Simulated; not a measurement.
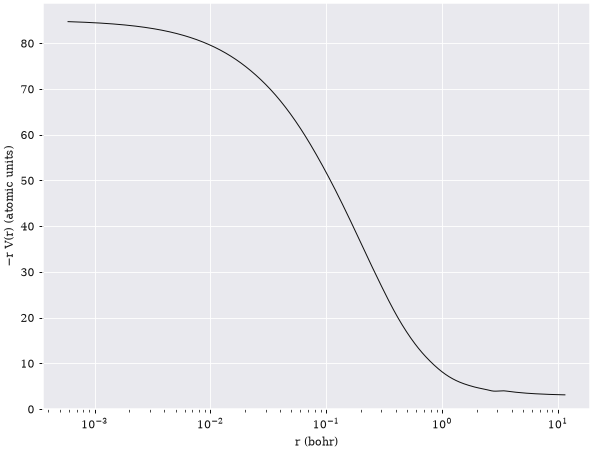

At³⁺ (Z = 85, 82 electrons) in the configuration [Xe] 4f14 5d10 6s2 7s2. The calculation used the in-house radial solver at this level: scalar-relativistic Kohn-Sham, exchange-only B88, spin-polarised, spherical densities, finite nucleus.

The plot shows the screened charge −r V(r) of the Kohn-Sham potential.

Q: Describe it and give its main numbers.

Answer: Close to the nucleus it reaches 84.7, near the nuclear charge 85; inside the finite nucleus, left of the plot, it would fall to zero. It falls through 44, midway between the nuclear and the ionic charge, at r = 0.14 bohr, and stands at 3.12 at the end of the plot (r = 12 bohr); the net charge is +3. The exact potential would level off one unit above the net charge.

The run behind this took 0.34 s (wall time) on one thread (processor not recorded).
